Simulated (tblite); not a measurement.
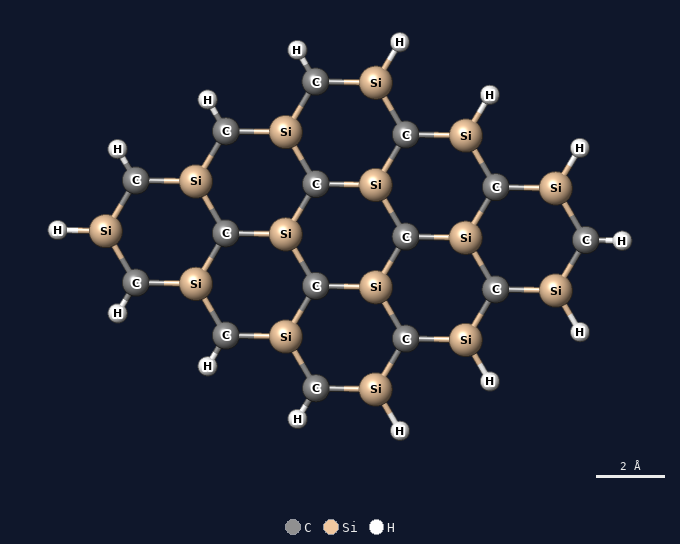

Fig. 1: The input geometry (ball-and-stick view, seen at an oblique angle).

## C$_{15}$H$_{14}$Si$_{15}$: geometry relaxation

C$_{15}$H$_{14}$Si$_{15}$, computed with GFN2-xTB geometry optimisation, gas phase (tblite 0.8.0).

The input
```
{"job": {"kind": "relax", "xc": "GFN2-xTB", "basis": "xTB"}, "charge": 0, "multiplicity": 1}
C     -1.559100     0.885200    -0.001600
Si    -3.117300     1.784600    -0.006900
C     -4.659100     0.884700     0.001000
Si    -4.665000    -0.898600    -0.006200
C     -3.115100    -1.799200     0.003400
Si    -1.567300    -0.903500    -0.002600
C      3.086700     3.573700    -0.003300
Si     1.539800     4.469700     0.001500
C     -0.011100     3.569900    -0.000400
Si    -0.016600     1.781200     0.001600
C      1.534300     0.885800    -0.002100
Si     3.084100     1.780000    -0.000000
C      4.633400     0.887700     0.005000
Si     1.538600    -0.903600    -0.002700
C      3.084400    -1.792900     0.000200
Si     4.634900    -0.902400     0.006300
C     -6.214100    -1.796100     0.000900
Si    -6.215600    -3.591400    -0.001000
C     -4.664900    -4.481200     0.002500
Si    -3.111300    -3.587100     0.002700
C     -0.016100    -1.794200     0.001500
Si    -0.014700    -3.586500    -0.000200
C      1.539800    -4.478400     0.006600
Si     3.082400    -3.592300    -0.001500
Si    -1.563500     4.469600     0.000900
C     -3.120200     3.571100     0.002500
C      6.187700     3.574300    -0.000700
Si     4.636200     4.467600     0.001200
Si     6.187600     1.782400    -0.002000
C     -1.562900    -4.482600     0.003400
H     -5.604700     1.432600    -0.001100
H      1.534500     5.908300     0.000200
H      5.882900    -1.622900    -0.001900
H     -7.156400    -1.254300     0.003700
H     -7.460400    -4.306200    -0.003300
H     -4.663800    -5.570800    -0.002900
H      1.535600    -5.572900    -0.004100
H      4.334600    -4.305500    -0.002600
H     -1.562900     5.903100    -0.000100
H     -4.062900     4.120400     0.001200
H      7.130800     4.114700     0.003800
H      4.642700     5.901400     0.003700
H      7.438900     1.063000    -0.003600
H     -1.561400    -5.573500    -0.001800
```

The first line tells a small driver script what to run in tblite; the rest is the geometry in Å.

Command:
```bash
OMP_NUM_THREADS=2 python <driver script> task.json out
```

Log
```
step      E/eV     max force
  0   -1754.81795    2.285
  1   -1755.29269    0.975
  2   -1755.48254    0.793
  3   -1755.92475    1.027
  4   -1756.11673    0.731
  5   -1756.24258    0.471
  6   -1756.28322    0.319
  7   -1756.30612    0.286
  8   -1756.32360    0.250
  9   -1756.34246    0.265
 10   -1756.36530    0.317
 11   -1756.39083    0.261
 12   -1756.41259    0.246
 13   -1756.42680    0.177
 14   -1756.43562    0.175
 15   -1756.44348    0.157
 16   -1756.45234    0.161
 17   -1756.46181    0.193
 18   -1756.47007    0.154
 19   -1756.47568    0.109
 20   -1756.47982    0.130
 21   -1756.48311    0.120
 22   -1756.48600    0.109
 23   -1756.48791    0.076
 24   -1756.48895    0.056
 25   -1756.48962    0.044
 26   -1756.49031    0.062
 27   -1756.49101    0.063
 28   -1756.49151    0.034
 29   -1756.49179    0.028
 30   -1756.49196    0.023
 31   -1756.49211    0.026
 32   -1756.49222    0.017
```

Trajectory as extended XYZ (Å, eV, eV/Å), 2 of the 24 frames kept, from step=0 to step=32
```
44
Properties=species:S:1:pos:R:3:forces:R:3 step=0 energy=-1754.81795
C    -1.5591    0.8852   -0.0016    0.8210   0.8010  -0.0060
Si   -3.1173    1.7846   -0.0069   -1.7750  -0.3830   0.0120
C    -4.6591    0.8847    0.0010   -0.3630   1.1370  -0.0110
Si   -4.6650   -0.8986   -0.0062   -1.3870   0.0910   0.0150
C    -3.1151   -1.7992    0.0034    0.6310   0.4810  -0.0080
Si   -1.5673   -0.9035   -0.0026   -1.0760  -0.6210   0.0070
C     3.0867    3.5737   -0.0033    0.5570   0.9760   0.0010
Si    1.5398    4.4697    0.0015   -0.9590   0.0140  -0.0060
C    -0.0111    3.5699   -0.0004    1.1120   1.5570   0.0040
Si   -0.0166    1.7812    0.0016   -1.0800  -0.9360  -0.0040
C     1.5343    0.8858   -0.0021    1.1570   0.7110   0.0000
Si    3.0841    1.7800    0.0000   -1.0050  -0.4140  -0.0010
C     4.6334    0.8877    0.0050    1.3880  -0.0810   0.0020
Si    1.5386   -0.9036   -0.0027   -1.7180  -0.5370   0.0060
C     3.0844   -1.7929    0.0002    1.9240  -0.0730   0.0050
Si    4.6349   -0.9024    0.0063   -0.2700  -0.7340  -0.0120
C    -6.2141   -1.7961    0.0009   -0.9340  -0.4300  -0.0030
Si   -6.2156   -3.5914   -0.0010    0.2570   0.3700   0.0040
C    -4.6649   -4.4812    0.0025   -0.6180  -0.7600  -0.0070
Si   -3.1113   -3.5871    0.0027   -0.4990  -1.4800   0.0000
C    -0.0161   -1.7942    0.0015    1.2990   0.6010  -0.0060
Si   -0.0147   -3.5865   -0.0002   -1.2310  -1.6470   0.0070
C     1.5398   -4.4784    0.0066    1.6070  -0.8280  -0.0180
Si    3.0824   -3.5923   -0.0015   -0.8440  -1.4350   0.0060
Si   -1.5635    4.4696    0.0009   -2.2500  -0.3980   0.0010
C    -3.1202    3.5711    0.0025    0.6690   2.1690  -0.0030
C     6.1877    3.5743   -0.0007    0.5880   0.2570   0.0030
Si    4.6362    4.4676    0.0012    0.7910   0.0040  -0.0030
Si    6.1876    1.7824   -0.0020    0.4370   0.5600   0.0070
C    -1.5629   -4.4826    0.0034    0.7710  -0.6740  -0.0070
H    -5.6047    1.4326   -0.0011    0.3420  -0.2350  -0.0010
H     1.5345    5.9083    0.0002    0.1120   0.7250   0.0020
H     5.8829   -1.6229   -0.0019    0.6370  -0.2390   0.0050
H    -7.1564   -1.2543    0.0037    0.1700  -0.0400  -0.0040
H    -7.4604   -4.3062   -0.0033   -0.6840  -0.3960  -0.0010
H    -4.6638   -5.5708   -0.0029    0.0530   0.2410   0.0040
H     1.5356   -5.5729   -0.0041   -0.0840   0.4660   0.0110
H     4.3346   -4.3055   -0.0026    0.6710  -0.1570  -0.0020
H    -1.5629    5.9031   -0.0001    0.1980   0.8210   0.0010
H    -4.0629    4.1204    0.0012    0.2800  -0.2720   0.0000
H     7.1308    4.1147    0.0038   -0.1140  -0.0490  -0.0050
H     4.6427    5.9014    0.0037   -0.0170   0.7570   0.0020
H     7.4389    1.0630   -0.0036    0.4660  -0.2880  -0.0020
H    -1.5614   -5.5735   -0.0018   -0.0310   0.3680   0.0040
44
Properties=species:S:1:pos:R:3:forces:R:3 step=32 energy=-1756.49222
C    -1.6074    0.8818   -0.0005    0.0020  -0.0160   0.0000
Si   -3.2407    1.7780   -0.0006    0.0050   0.0030   0.0000
C    -4.7749    0.8501   -0.0012    0.0010  -0.0060   0.0000
Si   -4.8836   -0.9729    0.0000   -0.0080  -0.0010  -0.0010
C    -3.2672   -1.8860    0.0000   -0.0020   0.0010   0.0000
Si   -1.6973   -0.9794   -0.0001    0.0030   0.0010   0.0000
C     3.2537    3.6993    0.0011    0.0060   0.0010  -0.0010
Si    1.6173    4.5166    0.0001    0.0110   0.0060   0.0000
C     0.0493    3.6434   -0.0007    0.0040   0.0060   0.0000
Si   -0.0404    1.7718   -0.0006    0.0100   0.0010   0.0010
C     1.6191    0.9352    0.0000   -0.0020  -0.0030   0.0000
Si    3.1849    1.8390    0.0002    0.0020   0.0040   0.0000
C     4.8302    0.9686   -0.0002    0.0000   0.0010   0.0000
Si    1.5137   -0.9203    0.0000    0.0080   0.0070   0.0000
C     3.1794   -1.7786   -0.0001    0.0050   0.0010   0.0000
Si    4.7196   -0.8572    0.0002    0.0120   0.0020   0.0000
C    -6.4384   -1.9133    0.0006   -0.0040   0.0010   0.0000
Si   -6.4283   -3.7112   -0.0006    0.0080   0.0050   0.0000
C    -4.8762   -4.6186   -0.0007   -0.0020  -0.0050   0.0000
Si   -3.2846   -3.7423    0.0001   -0.0060  -0.0050   0.0000
C    -0.0405   -1.8325    0.0000   -0.0120   0.0120   0.0000
Si   -0.0810   -3.6950    0.0004    0.0060   0.0030   0.0000
C     1.5760   -4.5055   -0.0001    0.0010  -0.0120   0.0000
Si    3.1106   -3.6184   -0.0007    0.0020   0.0020   0.0000
Si   -1.5784    4.5036   -0.0001    0.0010  -0.0010   0.0000
C    -3.1140    3.6184   -0.0001   -0.0120   0.0050   0.0000
C     6.4102    3.7006    0.0012    0.0000   0.0060   0.0000
Si    4.8375    4.5810    0.0018    0.0050  -0.0040   0.0000
Si    6.3859    1.8986   -0.0003   -0.0040   0.0110   0.0000
C    -1.6516   -4.5596    0.0009   -0.0050   0.0020   0.0000
H    -5.7084    1.3984   -0.0017    0.0120  -0.0080   0.0000
H     1.6681    5.9962    0.0001   -0.0120  -0.0100   0.0000
H     6.0263   -1.5535    0.0016   -0.0160  -0.0040   0.0000
H    -7.3746   -1.3707    0.0009    0.0070  -0.0020   0.0000
H    -7.7062   -4.4491   -0.0018   -0.0100  -0.0060   0.0000
H    -4.8742   -5.7006   -0.0008    0.0010   0.0050   0.0000
H     1.5775   -5.5873    0.0000   -0.0050  -0.0050   0.0000
H     4.4371   -4.2701   -0.0021   -0.0020  -0.0010   0.0000
H    -1.4799    5.9781    0.0010   -0.0010   0.0030   0.0000
H    -4.0502    4.1605    0.0005   -0.0050  -0.0020   0.0000
H     7.3475    4.2419    0.0013   -0.0070  -0.0050   0.0000
H     4.8389    6.0547    0.0029   -0.0010  -0.0010   0.0000
H     7.6621    1.1629   -0.0019    0.0070  -0.0060   0.0000
H    -1.6436   -5.6422    0.0015   -0.0010   0.0120   0.0000
```

Summary

```tsv
quantity	value
outcome	converged
total energy	−1756.4922 eV
HOMO	−6.89 eV
LUMO	−6.14 eV
point group	C2v
dipole moment	16.85 D
hardware	2 CPU threads, shared host
wall time	7 s (CPU time 7.5 s)
peak memory	0.16 GiB
```

Hardware used: 2 threads of AMD EPYC 9R45. The machine was shared with other jobs.
